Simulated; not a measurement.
# LuSc3F: what a guessed cell relaxes into, part 3 of 4

Where does this trial cell of LuSc3F go when cell and atoms are let free?

DFT PBE, scalar-relativistic, plane waves, PAW. The steps go on from the part before.

## (4) Spin check on a coarse mesh

The input, input.yaml:

```yaml
crystal:
  lattice:
    - [6.3368697253, 0.0, 0.0]
    - [-3.1684348626, 5.4878901626, 0.0]
    - [0.0, 0.0, 4.0310125755]
  atoms:
    - { symbol: Lu, position: [0.0, 0.0, 0.0] }
    - { symbol: Sc, position: [0.5, 0.0, 0.5], spin: 1.0 }
    - { symbol: Sc, position: [0.0, 0.5, 0.5], spin: 1.0 }
    - { symbol: Sc, position: [0.5, 0.5, 0.5], spin: 1.0 }
    - { symbol: F, position: [0.0, 0.0, 0.5] }
basis:
  ecutwfc: 420
kpoints:
  mp_grid: { grid: [3, 3, 4] }
hamiltonian:
  xc: pbe
scf:
  occupations: { method: gaussian, width: 0.1 }
  lower_state_search: "off"
output:
  forces: true
  stress: true
  eigenvalues: true
  populations: true
magnetization:
  spin_polarized: true
```

Command:

```bash
dft run input.yaml --threads 1 --pin off --max-ram 2560MiB --backend cpu --events-out ev --progress --plain --runs-dir out
```

Log, shortened:

```text
[...]
SCF converged after 20 iterations
Magnetization: 2.7508 μB (33.8754 up, 31.1246 down)
Absolute magnetization: 2.7523 μB (∫|ρ↑−ρ↓|, with the PAW one-centre terms)
Spin contamination: 0.0237 ħ² per cell (⟨S²⟩ above its minimum at these occupations)
[...]
       -0.000000       0.529085      -0.000000
        0.000000      -0.000000      -0.520296
  P = ⅓ Tr σ = 0.1793 GPa (1.793 kbar)
--- Band table (eV; the first three rows and the last of 18) ---
[...]
--- Löwdin populations: 5 sites ---
  site symbol       q [e]    m [muB]
     0     Lu     24.8016     0.1132
     1     Sc     10.7597     0.8195
     2     Sc     10.7597     0.8195
     3     Sc     10.7597     0.8195
     4      F      7.3352     0.0183
  spilling = 0.008985 (of n_electrons = 65.000000)
```

Wall time 35 s (1 thread of Intel Xeon at 2.50GHz (Skylake/Cascade Lake), shared host); peak memory 0.49 GiB.

Per atom:

| atom | moment in the atom's sphere (μB) | Löwdin electrons |
| --- | --- | --- |
| Lu1 | 0.02 | 24.80 |
| Sc2 | 0.57 | 10.76 |
| Sc3 | 0.57 | 10.76 |
| Sc4 | 0.57 | 10.76 |
| F5 | 0.02 | 7.34 |

The Löwdin counts miss 0.58 of the 65 electrons, which the atomic orbitals do not span, so they are no charges.

The same cell is solved with trial moments on Sc. The largest site moment that stays is 0.57 μB and the cell's total 2.75 μB. The workflow keeps spin only above 0.25 μB on a site, so spin is kept from here on.

## (5) Full relaxation

The end of the coarse run is made exact in the group found at a tolerance of 0.06 Å and reduced to its primitive cell.

The input, input.yaml:

```yaml
crystal:
  lattice:
    - [6.3368697253, 0.0, 0.0]
    - [-3.1684348626, 5.4878901626, 0.0]
    - [0.0, 0.0, 4.0310125755]
  atoms:
    - { symbol: Lu, position: [0.0, 0.0, 0.0] }
    - { symbol: Sc, position: [0.5, 0.0, 0.5], spin: 0.63 }
    - { symbol: Sc, position: [0.0, 0.5, 0.5], spin: 0.63 }
    - { symbol: Sc, position: [0.5, 0.5, 0.5], spin: 0.63 }
    - { symbol: F, position: [0.0, 0.0, 0.5] }
basis:
  ecutwfc: 420
kpoints:
  mp_grid: { grid: [6, 6, 10] }
hamiltonian:
  xc: pbe
scf:
  occupations: { method: gaussian, width: 0.1 }
output:
  forces: true
  stress: true
  eigenvalues: true
  populations: true
magnetization:
  spin_polarized: true
relax:
  adjacent_minimum: "off"
  f_tol: 0.01
  max_steps: 80
  cell: { stress_tol: 0.05 }
```

Command:

```bash
dft run input.yaml --threads 1 --pin off --max-ram 2560MiB --backend cpu --events-out ev --progress --plain --runs-dir out
```

Log:

```text
Warning: RAYON_NUM_THREADS=1 ignored (pool sized by the plan → 1); use --threads N
Lu: projections on atomic orbitals take those of the free atom [Kr 4d10] 4f14 5s2 5p6 5d1 6s2, of charge +0.00 (hamiltonian.pseudopotentials.projection_atoms); the dataset's partial waves leave at most 5.1e-5 of an orbital's norm unspanned inside its sphere
[... 10 set-up lines as earlier in the session ...]
Crystal: 5 atoms, lattice volume = 140.183 Å³
Basis set: ecut = 420 eV, 2785 PW (Γ), exchange–correlation on 90×90×54 points (8 copies of the dense FFT grid, shifted against one another)
Bands: 41, of which v1, the nominal top of the filled ones, is band 33 counted from 1 (32 counted from 0)
Symmetry: 24 space group operations
Space group: P6/mmm (ITA 191), of the structure as read, at distance tolerance 5.2e-5 Å
Magnetic group: BNS 191.233 (UNI 1463), of the structure as read, at distance tolerance 5.2e-5 Å
k-points: 42 of 360
[... 7 set-up lines as earlier in the session ...]
Initial density: superposition of atomic densities (chi_scale 0.1, normalization cell, long waves kept (reshape's long-wave potential 0.18 eV rms))
Starting moments: Σ|m| = 1.89 μB on 3 of 5 sites
[... 2 set-up lines as earlier in the session ...]
SCF iter   1: F=—  HF=-21968.872962 eV  |F-HF|=—  |Δ(HF+E_count)|=         —  Δρ=1.83e-1 (↑1.83e-1 ↓1.81e-1)  dr2=2.87e2  dr2_m=3.21e-2  M=1.682 μB ∫|m|=1.887 μB  β_m=0.30  ethr=3.10e-3  ⟨swp⟩=6.7  Hψ=15059  notcnv=0
Mixer restart at iter 1: flushing history
preconditioner: auto → Kerker (q_TF=auto, 2.400 Å⁻¹)  [metal: Δε(μ)=0.003 eV  Ē_g=5.789 eV  σ=0.100 eV  W_gap=0.02  n_scr=32 (ndim 8)  ℏωp=18.0 eV  f_vac=0.000  D(μ)=9.12/eV (n_scr^D=106)]
spin=Collinear: Kerker preconditioning applied to the charge; magnetization (m = ρ↑ − ρ↓) channel mixes plain (no charge-response kernel on spin).
SCF iter   2: F=—  HF=-21949.115713 eV  |F-HF|=—  |Δ(HF+E_count)|=    1.98e1  Δρ=3.55e-2 (↑3.55e-2 ↓3.46e-2)  dr2=8.99e0  dr2_m=3.59e-2  M=1.857 μB ∫|m|=1.857 μB  β_m=0.29  ethr=3.10e-3  ⟨swp⟩=8.6  Hψ=17961  notcnv=1  defer=161
SCF iter   3: F=—  HF=-21948.291716 eV  |F-HF|=—  |Δ(HF+E_count)|=   8.24e-1  Δρ=2.13e-2 (↑2.13e-2 ↓2.05e-2)  dr2=5.97e0  dr2_m=2.22e-2  M=1.890 μB ∫|m|=1.892 μB  β_m=0.55  ethr=3.10e-3  ⟨swp⟩=4.3  Hψ=6986  notcnv=0  defer=162
SCF iter   4: F=—  HF=-21946.989994 eV  |F-HF|=—  |Δ(HF+E_count)|=    1.30e0  Δρ=1.15e-2 (↑1.15e-2 ↓1.14e-2)  dr2=1.69e0  dr2_m=1.49e-3  M=2.115 μB ∫|m|=2.116 μB  β_m=0.65  ethr=3.10e-3  ⟨swp⟩=6.8  Hψ=8493  notcnv=0  defer=175
SCF iter   5: F=—  HF=-21946.669122 eV  |F-HF|=—  |Δ(HF+E_count)|=   3.21e-1  Δρ=6.13e-3 (↑6.13e-3 ↓5.94e-3)  dr2=4.08e-1  dr2_m=3.11e-3  M=2.338 μB ∫|m|=2.339 μB  β_m=0.75  ethr=2.60e-3  ⟨swp⟩=5.1  Hψ=6787  notcnv=0  defer=161
SCF iter   6: F=—  HF=-21946.624584 eV  |F-HF|=—  |Δ(HF+E_count)|=   4.45e-2  Δρ=3.89e-3 (↑3.89e-3 ↓3.56e-3)  dr2=1.07e-1  dr2_m=2.36e-3  M=2.565 μB ∫|m|=2.566 μB  β_m=0.61  ethr=6.27e-4  ⟨swp⟩=5.8  Hψ=9092  notcnv=0  defer=149
SCF iter   7: F=—  HF=-21946.571671 eV  |F-HF|=—  |Δ(HF+E_count)|=         —  Δρ=3.00e-3 (↑3.00e-3 ↓2.12e-3)  dr2=1.56e-2  dr2_m=6.57e-3  M=2.945 μB ∫|m|=2.946 μB  β_m=0.61  ethr=1.65e-4  ⟨swp⟩=3.2  Hψ=7161  notcnv=0  defer=140
Mixer restart at iter 7: flushing history
SCF iter   8: F=—  HF=-21946.575457 eV  |F-HF|=—  |Δ(HF+E_count)|=   3.79e-3  Δρ=1.97e-3 (↑1.97e-3 ↓1.63e-3)  dr2=5.14e-3  dr2_m=2.97e-3  M=3.072 μB ∫|m|=3.073 μB  β_m=0.81  ethr=2.39e-5  ⟨swp⟩=2.2  Hψ=6296  notcnv=0  defer=135
SCF iter   9: F=—  HF=-21946.580950 eV  |F-HF|=—  |Δ(HF+E_count)|=   5.49e-3  Δρ=1.13e-3 (↑1.13e-3 ↓9.77e-4)  dr2=2.57e-3  dr2_m=9.02e-4  M=3.218 μB ∫|m|=3.220 μB  β_m=0.68  ethr=7.91e-6  ⟨swp⟩=3.2  Hψ=7447  notcnv=0  defer=137
SCF iter  10: F=—  HF=-21946.579409 eV  |F-HF|=—  |Δ(HF+E_count)|=   1.54e-3  Δρ=3.65e-4 (↑3.31e-4 ↓3.65e-4)  dr2=2.64e-4  dr2_m=7.79e-5  M=3.325 μB ∫|m|=3.326 μB  β_m=0.65  ethr=3.95e-6  ⟨swp⟩=3.3  Hψ=8766  notcnv=0  defer=129
SCF iter  11: F=—  HF=-21946.579673 eV  |F-HF|=—  |Δ(HF+E_count)|=   2.64e-4  Δρ=2.00e-4 (↑2.00e-4 ↓1.77e-4)  dr2=7.30e-5  dr2_m=3.29e-5  M=3.352 μB ∫|m|=3.354 μB  β_m=0.82  ethr=4.06e-7  ⟨swp⟩=2.7  Hψ=7250  notcnv=0  defer=127
SCF iter  12: F=—  HF=-21946.579880 eV  |F-HF|=—  |Δ(HF+E_count)|=   2.07e-4  Δρ=8.52e-5 (↑8.06e-5 ↓8.52e-5)  dr2=6.74e-6  dr2_m=6.96e-6  M=3.383 μB ∫|m|=3.385 μB  β_m=0.91  ethr=1.12e-7  ⟨swp⟩=2.7  Hψ=6380  notcnv=0  defer=127
SCF iter  13: F=—  HF=-21946.579906 eV  |F-HF|=—  |Δ(HF+E_count)|=   2.61e-5  Δρ=2.69e-5 (↑2.69e-5 ↓2.06e-5)  dr2=3.30e-6  dr2_m=2.88e-7  M=3.395 μB ∫|m|=3.397 μB  β_m=0.95  ethr=1.04e-8  ⟨swp⟩=3.4  Hψ=7302  notcnv=0  defer=126
SCF iter  14: F=—  HF=-21946.579907 eV  |F-HF|=—  |Δ(HF+E_count)|=   1.39e-6  Δρ=1.32e-5 (↑8.81e-6 ↓1.32e-5)  dr2=5.54e-7  dr2_m=9.17e-8  M=3.396 μB ∫|m|=3.398 μB  β_m=0.98  ethr=5.07e-9  ⟨swp⟩=2.1  Hψ=6252  notcnv=0  defer=126
SCF iter  15: F=—  HF=-21946.579908 eV  |F-HF|=—  |Δ(HF+E_count)|=   6.80e-7  Δρ=6.51e-6 (↑6.51e-6 ↓3.89e-6)  dr2=4.46e-8  dr2_m=2.78e-8  M=3.397 μB ∫|m|=3.399 μB  β_m=0.98  ethr=8.52e-10  ⟨swp⟩=2.8  Hψ=6450  notcnv=0  defer=126
SCF iter  16: F=—  HF=-21946.579908 eV  |F-HF|=—  |Δ(HF+E_count)|=   7.78e-8  Δρ=9.80e-7 (↑9.80e-7 ↓7.49e-7)  dr2=3.87e-9  dr2_m=2.05e-10  M=3.398 μB ∫|m|=3.400 μB  β_m=0.99  ethr=6.87e-11  ⟨swp⟩=3.3  Hψ=7353  notcnv=0  defer=126
iter 17 did not close the SCF: its close was put off until two iterations running show no level that it waits for move by more than its bar (scf_convergence_deferred on its scf_iter line)
SCF iter  17: F=-21946.579908 eV  HF=-21946.579908 eV  |F-HF|=5.09e-11  |Δ(HF+E_count)|=   2.48e-9  Δρ=6.48e-7 (↑5.25e-7 ↓6.48e-7)  dr2=6.13e-10  dr2_m=3.32e-10  M=3.398 μB ∫|m|=3.400 μB  β_m=1.00  ethr=5.95e-12  ⟨swp⟩=14.8  Hψ=23218  notcnv=0
iter 18 did not close the SCF: its close was put off until two iterations running show no level that it waits for move by more than its bar (scf_convergence_deferred on its scf_iter line)
SCF iter  18: F=-21946.579908 eV  HF=-21946.579908 eV  |F-HF|=8.40e-10  |Δ(HF+E_count)|=   2.41e-9  Δρ=2.21e-7 (↑2.15e-7 ↓2.21e-7)  dr2=2.91e-10  dr2_m=6.54e-12  M=3.398 μB ∫|m|=3.400 μB  β_m=0.93  ethr=1.00e-12  ⟨swp⟩=2.1  Hψ=12934  notcnv=0
SCF iter  19: F=-21946.579908 eV  HF=-21946.579908 eV  |F-HF|=2.91e-11  |Δ(HF+E_count)|=  2.11e-10  Δρ=1.43e-7 (↑1.28e-7 ↓1.43e-7)  dr2=6.64e-11  dr2_m=1.11e-11  M=3.398 μB ∫|m|=3.400 μB  ethr=1.00e-12  ⟨swp⟩=2.0  Hψ=11632  notcnv=0
the search or the solves at the SCF's close seem to have found levels that the self-consistency loop had missed (the run counts 1). By its estimate they hold under 1e-12 electrons; where the run keeps them, the occupations were computed again with them
SCF 1 converged in 19 iterations: F = -21946.579908 eV  dr2 = 6.64e-11
relax step   1: F+E_penalty+E_count = -21946.57990796 eV  Δ(F+E_penalty+E_count) = +0.000e0 eV  max|allowed force component| = 1.367e-29 eV/Å  Δτ_max = 0.0000 Å  P = +0.262 GPa  Ω = 140.183 Å³  (19 SCF iters, dr2 threshold 1.00e-7 eV, accepted)
[... 17 lines left out ...]
relax step   2: F+E_penalty+E_count = -21946.58228314 eV  Δ(F+E_penalty+E_count) = -2.375e-3 eV  max|allowed force component| = 7.389e-29 eV/Å  Δτ_max = 0.0000 Å  P = -0.008 GPa  Ω = 141.596 Å³  energy of the carried Pulay correction = -1.013e-3 eV  (9 SCF iters, dr2 threshold 5.00e-7 eV, accepted)
[... 11 lines left out ...]
relax step   3: F+E_penalty+E_count = -21946.58232856 eV  Δ(F+E_penalty+E_count) = -4.542e-5 eV  max|allowed force component| = 2.861e-29 eV/Å  Δτ_max = 0.0000 Å  P = +0.011 GPa  Ω = 141.704 Å³  energy of the carried Pulay correction = -1.098e-3 eV  (6 SCF iters, dr2 threshold 6.43e-8 eV, accepted)
[... 13 lines left out ...]
relax step   4: F+E_penalty+E_count = -21946.58353190 eV  Δ(F+E_penalty+E_count) = -1.203e-3 eV  max|allowed force component| = 6.395e-29 eV/Å  Δτ_max = 0.0000 Å  P = +0.025 GPa  Ω = 141.704 Å³  stress off target by 3.08e-2 GPa  SCF on the basis re-selected at this cell (its energy is not comparable with the rows above)  (8 SCF iters)
basis re-selected at this cell: Δ(F+E_penalty+E_count) = -1.203e-3 eV, ΔP = +0.014 GPa vs the last step (what re-selecting the basis moved, of the pressure what is left beyond the Pulay correction that the steps carried, after the strain that the cell walked since its last selection, with what the two solves' SCF thresholds leave and, on support functions, any second-order correction that the steps lacked; it is no measure of the basis error at this ecutwfc). This SCF's stress stands 3.08e-2 GPa from its target on what of the cell is left free (relax.cell.stress_tol is 5.00e-2 GPa) and its largest allowed force component is 6.40e-29 eV/Å (relax.f_tol is 1.00e-2 eV/Å): within both
SCF converged after 8 iterations
Magnetization: 3.4177 μB (34.2089 up, 30.7911 down)
Absolute magnetization: 3.4195 μB (∫|ρ↑−ρ↓|, with the PAW one-centre terms)
Spin contamination: 0.0182 ħ² per cell (⟨S²⟩ above its minimum at these occupations)
Per-site moments (μB) at R_I (Å): [(0.03318842014391212, 0.829082226164674), (0.6820302005601033, 1.3158826160227), (0.6820302005601033, 1.3158826160226997), (0.6820302005601038, 1.3158826160226997), (0.028904289525795268, 0.829082226164674)]
Free energy (F): -21946.583532 eV
Harris-Foulkes:  -21946.583532 eV  (|F-HF|=7.28e-12)
Internal energy: -21946.554912 eV  (E = F + TS)
E sigma→0 (E₀):  -21946.569222 eV
Entropy (-TS):   -0.028620 eV (-5.724 meV/atom)
Fermi energy:    7.902103 eV
--- Per-component energies (eV) ---
  E_band       = -783.998077
  E_kinetic    = 1400.263496
  E_local      = -12448.337006  (includes V_loc(G=0)·N_el)
  E_nonlocal   = 905.082276
  E_hartree    = 5082.027469
  E_xc         = -605.582247
  E_vxc        = -740.829465  (∫ρ·V_xc dr)
  E_paw        = -10443.031636  (= ΣΔE_a)
  E_vpaw       = -64.234445  (= ΣTr[D̂ρ^β])
  E_aug_tail   = 0.002142  (compensation charges beyond the density's cutoff)
  E_ewald      = -5836.979406
  E_smearing   = -0.028620  (= −TS)
  E_closure    = 0.000000  (closes the sum)
  Σ components = -21946.583532   (vs F -21946.583532, Δ=0.00e0)
--- Forces (eV/Å), atoms counted from 1 ---
  atom   1  Lu     0.00000000    -0.00000000     0.00000000
  atom   2  Sc     0.00000000     0.00000000     0.00000000
  atom   3  Sc     0.00000000    -0.00000000     0.00000000
  atom   4  Sc    -0.00000000    -0.00000000     0.00000000
  atom   5  F      0.00000000    -0.00000000     0.00000000
  max |Σ_I F_I| component: 2.73e-29 eV/Å
--- Stress (GPa, compression-positive) ---
        0.022354      -0.000000       0.000000
       -0.000000       0.022354      -0.000000
        0.000000      -0.000000       0.030782
  P = ⅓ Tr σ = 0.0252 GPa (0.252 kbar)
--- Band table (eV; the first three rows and the last of 84) ---
  k-point 0 ↑: bands = ["-49.2706", "-42.4002", "-42.3612", "-42.3612", "-21.1549", "-21.1549", "-21.1239", "-21.0176", "-21.0001", "-20.9785", "-20.9785", "-20.8017", "-20.8017", "-20.3662", "-19.9298", "-19.9298", "-19.3149", "-0.5159", "-0.5159", "-0.2436", "2.0822", "2.0828", "2.1019", "2.1019", "2.2958", "2.2958", "2.6869", "3.1507", "6.2565", "6.2565", "6.6209", "7.7097", "8.1188", "8.1188", "8.2098", "8.2592", "8.2592", "8.3908", "8.7025", "8.7025", "9.5467"]
[... 3 lines left out ...]
--- Relaxed structure (3 steps of the walk, 3 accepted, 1 SCFs on fresh bases) ---
  F+E_penalty+E_count = -21946.58353190 eV   max|allowed force component| = 6.395e-29 eV/Å   (the final SCF, on the basis selected at the relaxed cell)
  cell:  # Å, volume = 141.7035 Å³
    - [6.380036926170668, -2.9063993300621965e-11, -2.1520388704373578e-30]
    - [-3.1900184630601633, 5.5252740551611135, 4.090957203595814e-19]
    - [-9.963194273464058e-35, 3.0049252891201147e-19, 4.019792611707511]
  atoms:
    - { symbol: Lu, position: [-1.9844644536941895e-36, -9.065995994066796e-36, 7.900759345641119e-37] }
    - { symbol: Sc, position: [0.5, 2.728564859829262e-29, 0.49999999999999994] }
    - { symbol: Sc, position: [-1.3596272597091494e-20, 0.4999999999999999, 0.49999999999999994] }
    - { symbol: Sc, position: [0.4999999999999999, 0.5, 0.49999999999999994] }
    - { symbol: F, position: [3.009265538105056e-36, -1.8055593228630336e-35, 0.49999999999999994] }
--- Löwdin populations: 5 sites ---
  site symbol       q [e]    m [muB]
     0     Lu     24.7792     0.1982
     1     Sc     10.7586     0.9922
     2     Sc     10.7586     0.9922
     3     Sc     10.7586     0.9922
     4      F      7.3322     0.0217
  spilling = 0.009431 (of n_electrons = 65.000000)
```

Run time: 6.1 min. Hardware: 1 thread of Intel Xeon at 2.50GHz (Skylake/Cascade Lake), shared host; peak memory 0.72 GiB.

The steps of the relaxation:

| step | E - E(step 1) (eV/cell) | largest force component (eV/Å) | pressure (GPa) | volume (Å³) |
| --- | --- | --- | --- | --- |
| 1 | 0.0000 | 0.0000 | 0.26 | 140.18 |
| 2 | -0.0024 | 0.0000 | -0.01 | 141.60 |
| 3 | -0.0024 | 0.0000 | 0.01 | 141.70 |
| 4 | -0.0036 | 0.0000 | 0.03 | 141.70 |

Step 1 is the start. Step 4 repeats the geometry before it on a plane-wave basis chosen anew for that cell, so its energy need not be comparable with the rows above.

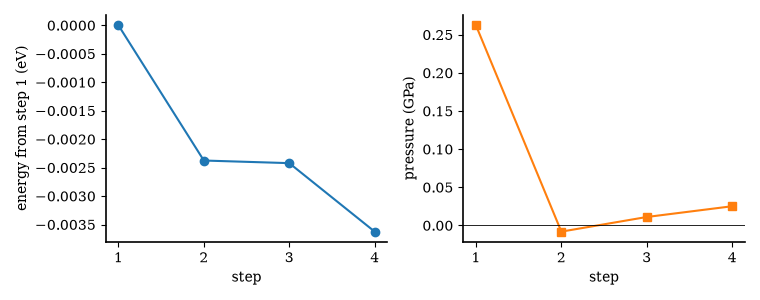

Energy and pressure along the relaxation.

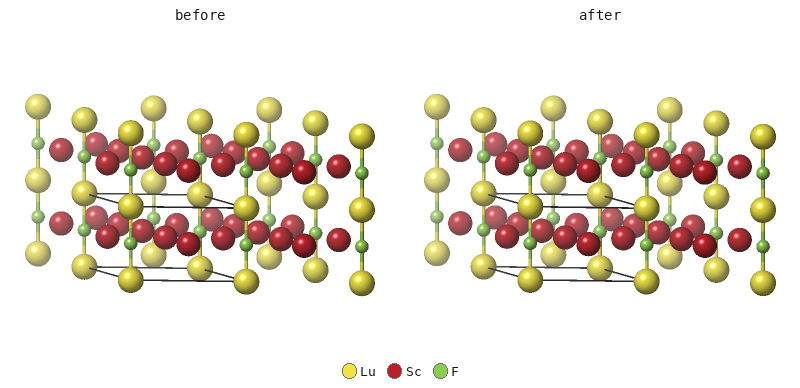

The structure before (left) and after (right) the relaxation, drawn at the same scale. The change is too small to see at this scale.

|  | before | after | change |
| --- | --- | --- | --- |
| a (Å) | 6.337 | 6.380 | +0.7 % |
| b (Å) | 6.337 | 6.380 | +0.7 % |
| c (Å) | 4.031 | 4.020 | -0.3 % |
| volume (Å³/atom) | 28.04 | 28.34 | +1.1 % |
| shortest distance (Å) | 2.016 | 2.010 | -0.3 % |
| space group (0.01 Å) | P6/mmm | P6/mmm | same |

The run keeps the 24 symmetry operations of the start, so it could not have lowered the symmetry.

Site by site:

```
atom  moment in the atom's sphere (μB)  Löwdin electrons
 Lu1                              0.03             24.78
 Sc2                              0.68             10.76
 Sc3                              0.68             10.76
 Sc4                              0.68             10.76
  F5                              0.03              7.33
```

The Löwdin counts miss 0.61 of the 65 electrons, which the atomic orbitals do not span, so they are no charges.

(Part 3 of 4 ends here.)
